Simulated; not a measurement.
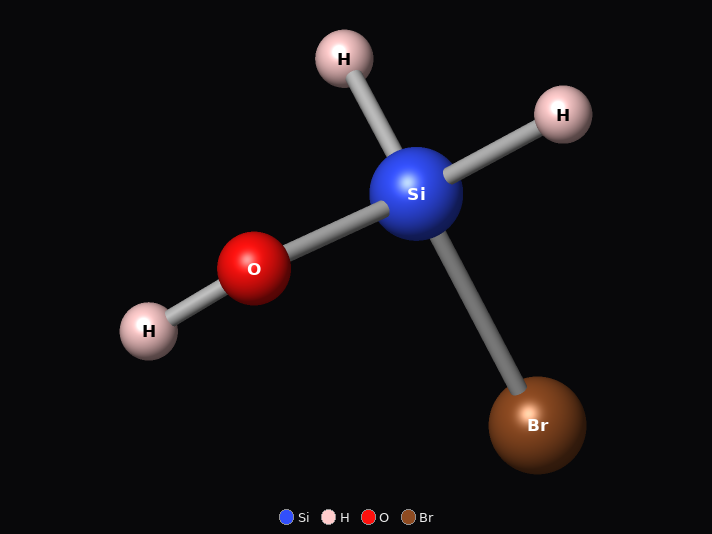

Sticks follow a distance rule. Harmonic vibrations computed with RKS PBE0-D4/def2-TZVP at a stationary point of the same level.

How many imaginary frequencies does it have?

A minimum: no imaginary frequency, and the lowest mode lies at 186 cm⁻¹.

List the wavenumbers.

12 modes: 186, 273, 428, 591, 718, 836, 891, 925, 966, 2244, 2286, 3919 cm⁻¹.

The PBE0-D4/def2-TZVP vibrational analysis behind this (6 atoms in its input) took 41 s of wall time on 4 threads of Arm Neoverse V2. The host was shared with other jobs. The program was a development build.
